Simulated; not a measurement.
# LiNb: single-point calculation

The run: single-point calculation of LiNb (2 atoms in the cell). Method and program: DFT PBE, scalar-relativistic, plane waves, PAW, no spin polarisation.

The structure was made by swapping elements on the sites of another compound; it need not be a known phase. It belongs to a series of runs on one base structure; here: CuAu (L1_0) type (P4/mmm, No. 123). Figures and captions count atoms from 1; the log counts them from 0 in places.

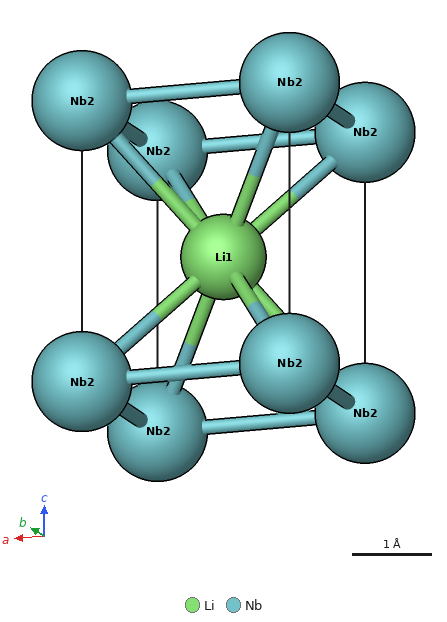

**Figure 1.** The input geometry (ball-and-stick view of the cell of the calculation, seen at an oblique angle; atoms are numbered from 1 in the order of the input). Near neighbours in the crystal (not all of them lie inside the picture): Li has 4 Li at 2.82 Å and 8 Nb at 2.72 Å; Nb has 8 Li at 2.72 Å and 4 Nb at 2.82 Å.

The input
```yaml
crystal:
  lattice:
    - [2.816537482, 0.0, 0.0]
    - [0.0, 2.816537482, 0.0]
    - [0.0, 0.0, 3.6916759139]
  atoms:
    - { symbol: Li, position: [0.5, 0.5, 0.5] }
    - { symbol: Nb, position: [0.0, 0.0, 0.0] }
basis:
  ecutwfc: 420
kpoints:
  mp_grid: { grid: [6, 6, 6] }
hamiltonian:
  xc: pbe
scf:
  occupations: { method: gaussian, width: 0.1 }
  lower_state_search: "off"
output:
  forces: true
  stress: true
  eigenvalues: true
```

Launched with:
```bash
dft run input.yaml --threads 1 --pin off --max-ram 2560MiB --backend cpu --events-out ev --progress --plain --runs-dir out
```

What the program printed
```
Engine: dft, x86_64-unknown-linux-gnu
Pseudopotentials: kind: paw
Pseudopotential: Li, paw, valence charge 3, recommended cutoff 420 eV (normal), Li.paw
Pseudopotential: Nb, paw, valence charge 13, recommended cutoff 420 eV (normal), Nb.paw
Functional definition: PBE
  parameter kappa = 0.804
  parameter beta = 0.06672455060314922
  exchange = pbe_x(kappa = kappa, mu = beta*pi^2/3)
  correlation = pbe_c(beta = beta)
Crystal: 2 atoms, lattice volume = 29.286 Å³
Basis set: ecut = 420 eV, 553 PW (Γ), exchange–correlation on 40×40×50 points (8 copies of the dense FFT grid, shifted against one another)
Bands: 12, of which v1, the nominal top of the filled ones, is band 8 counted from 1 (7 counted from 0)
Symmetry: 16 space group operations
Space group: P4/mmm (ITA 123), of the structure as read, at distance tolerance 3.1e-5 Å
k-points: 40 of 216
Non-local potential: Li, projectors of the file, l = 0: 3, l = 1: 2, l = 2: 1
Non-local potential: Nb, projectors of the file, l = 0: 3, l = 1: 2, l = 2: 2, l = 3: 1
PAW form: soft (Blöchl's): semilocal exchange-correlation on the pseudo side does not see the compensation charge
PAW one-centre angular grid: Li, 110 points (default); XC on 64 Gauss nodes
PAW one-centre angular grid: Nb, 590 points (default); XC on 64 Gauss nodes
Initial density: superposition of atomic densities (neutral atoms: chi_scale 0, normalization atom), corrected by the library's trained network
Initial wavefunctions: pseudopotential atomic-orbital guess
Functional: x = pbe(κ = 0.804, μ = 0.2195149727645171), c = pbe(β = 0.06672455060314922)
SCF iter   1: F=—  HF=-4755.802972 eV  |F-HF|=—  |Δ(HF+E_count)|=         —  Δρ=7.10e-3  dr2=7.28e-3  ethr=1.77e-3  ⟨swp⟩=5.0  Hψ=2489  notcnv=0
preconditioner: auto → none  [metal: Δε(μ)=0.022 eV  Ē_g=4.712 eV  σ=0.100 eV  W_gap=0.12  n_scr=6 (ndim 8)  ℏωp=16.8 eV  f_vac=0.000  D(μ)=2.77/eV (n_scr^D=36)  sad-step TF]
SCF iter   2: F=—  HF=-4755.802618 eV  |F-HF|=—  |Δ(HF+E_count)|=   3.54e-4  Δρ=4.19e-3  dr2=2.99e-3  ethr=4.55e-5  ⟨swp⟩=1.3  Hψ=818  notcnv=0
SCF iter   3: F=—  HF=-4755.802440 eV  |F-HF|=—  |Δ(HF+E_count)|=   1.78e-4  Δρ=1.25e-3  dr2=9.37e-4  ethr=1.87e-5  ⟨swp⟩=2.1  Hψ=563  notcnv=0
SCF iter   4: F=—  HF=-4755.802205 eV  |F-HF|=—  |Δ(HF+E_count)|=   2.35e-4  Δρ=3.09e-4  dr2=1.02e-5  ethr=5.86e-6  ⟨swp⟩=2.2  Hψ=595  notcnv=0
SCF iter   5: F=—  HF=-4755.802242 eV  |F-HF|=—  |Δ(HF+E_count)|=   3.73e-5  Δρ=5.67e-5  dr2=4.20e-7  ethr=6.35e-8  ⟨swp⟩=2.0  Hψ=617  notcnv=0
SCF iter   6: F=-4755.802242 eV  HF=-4755.802242 eV  |F-HF|=1.76e-8  |Δ(HF+E_count)|=   4.16e-8  Δρ=1.24e-5  dr2=2.55e-8  ethr=6.25e-10  ⟨swp⟩=5.0  Hψ=1971  notcnv=0
SCF 1 converged in 6 iterations: F = -4755.802242 eV  dr2 = 2.55e-8
  greatest PAW one-centre occupation: 1.000 electrons in one spin orbital (limit 2), on the Li atom at site 0 (counted from 0), in its partial waves of l = 0
```

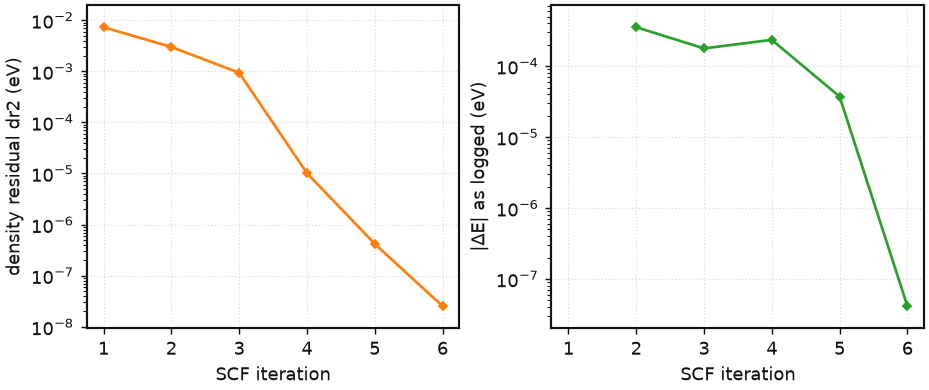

**Figure 2.** Convergence of the self-consistent field: density residual dr2 and size of the energy change against the SCF iteration. The residual falls at every step.

```
SCF converged after 6 iterations
Free energy (F): -4755.802242 eV
Harris-Foulkes:  -4755.802242 eV  (|F-HF|=1.76e-8)
Internal energy: -4755.788334 eV  (E = F + TS)
E sigma→0 (E₀):  -4755.795288 eV
Entropy (-TS):   -0.013908 eV (-6.954 meV/atom)
Fermi energy:    12.023148 eV
--- Per-component energies (eV) ---
  E_band       = -197.401079
  E_kinetic    = 418.174642
  E_local      = -989.235806  (includes V_loc(G=0)·N_el)
  E_nonlocal   = 88.637074
  E_hartree    = 316.153120
  E_xc         = -186.067839
  E_vxc        = -226.528370  (∫ρ·V_xc dr)
  E_paw        = -3094.893066  (= ΣΔE_a)
  E_vpaw       = -120.750940  (= ΣTr[D̂ρ^β])
  E_aug_tail   = 0.000025  (compensation charges beyond the density's cutoff)
  E_ewald      = -1308.556484
  E_smearing   = -0.013908  (= −TS)
  E_closure    = -0.000000  (closes the sum)
  Σ components = -4755.802242   (vs F -4755.802242, Δ=0.00e0)
--- Forces (eV/Å), atoms counted from 1 ---
  atom   1  Li     0.00000000     0.00000000     0.00000000
  atom   2  Nb    -0.00000000    -0.00000000     0.00000000
  max |Σ_I F_I| component: 6.90e-31 eV/Å
--- Stress (GPa, compression-positive) ---
        2.875705       0.000000       0.000000
        0.000000       2.875705       0.000000
        0.000000       0.000000      10.219127
  P = ⅓ Tr σ = 5.3235 GPa (53.235 kbar)
--- Band table (eV; the first three rows and the last of 40) ---
  k-point 0: bands = ["-42.4544", "-32.3545", "-18.5226", "-17.9727", "-17.9727", "7.0063", "9.8840", "10.0928", "15.2185", "15.2185", "16.0662", "16.6660"]
  k-point 1: bands = ["-42.4531", "-32.3555", "-18.5413", "-17.9714", "-17.9714", "7.2373", "9.9233", "10.1994", "14.9861", "14.9861", "15.6972", "16.6742"]
  k-point 2: bands = ["-42.4504", "-32.3575", "-18.5783", "-17.9689", "-17.9689", "7.6816", "10.0039", "10.6046", "14.5837", "14.5837", "14.7784", "16.6908"]
  k-point 39: bands = ["-42.2011", "-32.3193", "-18.8731", "-18.8731", "-18.3483", "8.6492", "10.1106", "10.1106", "15.7400", "18.5959", "18.9625", "20.0142"]
```

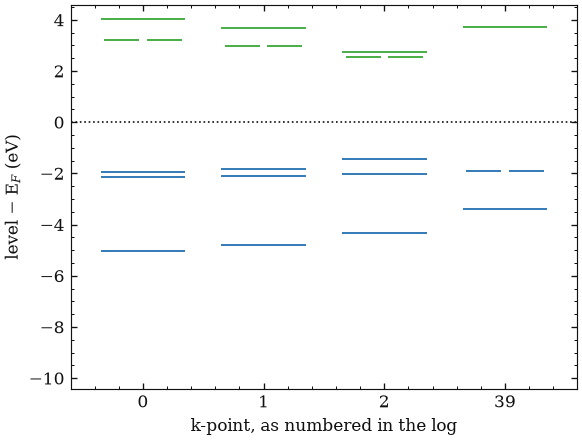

**Figure 3.** Kohn–Sham levels near the Fermi level (dotted) at the few k-points that the log prints; levels within 0.02 eV of each other stand side by side. The system is metallic on the full mesh.

Key numbers

```csv
quantity,value
outcome,converged
space group (tolerance 0.01 Å),P4/mmm (123)
electrons treated,16
free energy,−4755.8022 eV
Fermi energy,12.023 eV
gap on the k-point mesh,none (metallic)
pressure,5.32 GPa
largest force (length of the vector),under 0.001 eV/Å
hardware,"1 thread of Intel Xeon @ 2.50GHz (Skylake/Cascade Lake), 192 GiB of memory available, shared host"
wall time,1.6 s
peak memory,0.34 GiB
```
